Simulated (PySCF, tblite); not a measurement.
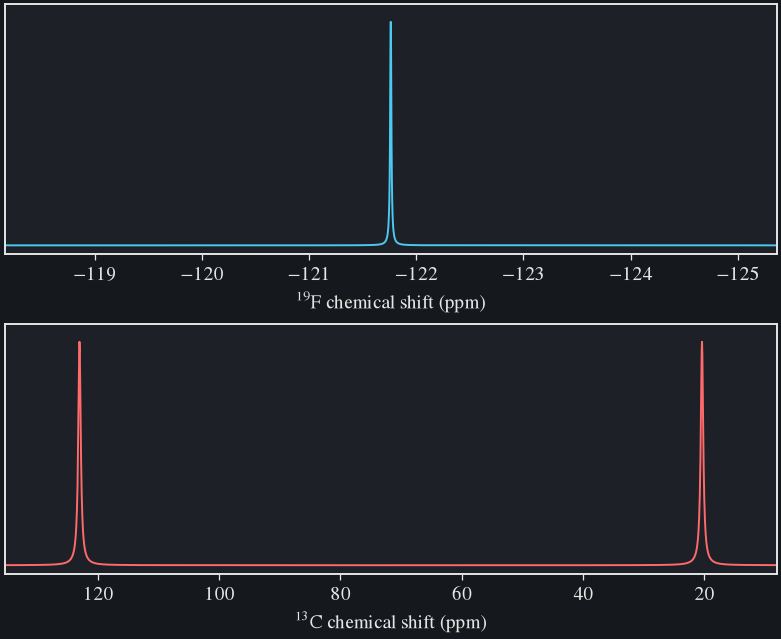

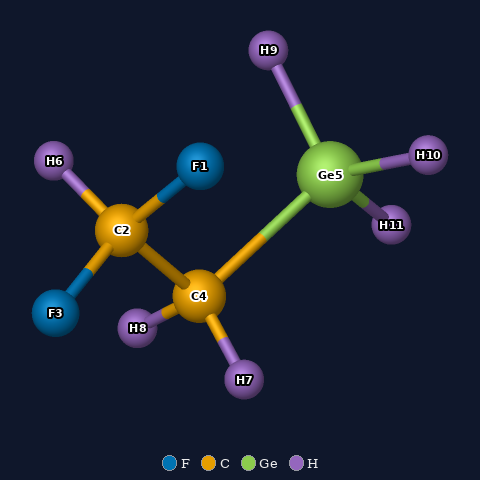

Spectrum and numbered structure of C₂H₆F₂Ge, SMILES FC(F)[CH2][GeH3], singlet. GIAO shifts, PBE0/pcSseg-1 with PySCF, at a GFN2-xTB geometry (a minimum by its frequencies), against CFCl₃ for ¹⁹F and TMS for ¹³C computed at the same level (¹⁹F: this reference is a hard case for the method, so all values can be off together by tens of ppm, and differences between signals are safer). Gas phase, fully decoupled, line heights follow the number of nuclei, widths are arbitrary (no quadrupolar broadening); values of one conformer, averaged over nuclei that symmetry or rotation about single bonds exchange, these motions taken as fast; other conformers aren't averaged in.

### Where does the ¹⁹F line lie?

At −121.8 ppm (F1 and F3).

### Which atoms give which ¹³C line?

```csv
δ (ppm),nuclei,atoms
123.1,1,C2
20.3,1,C4
```

Known limits of this run: the tight-binding geometry is rougher than a DFT one and adds to the error; relativity, spin-orbit coupling included, is left out, which matters for Ge nuclei and their neighbours.

Wall-clock times with 11 atoms in the input: PBE0/pcSseg-1 NMR shielding in PySCF, 17 s, on one thread of Arm Neoverse V2. The hosts were shared, so the times are rough.
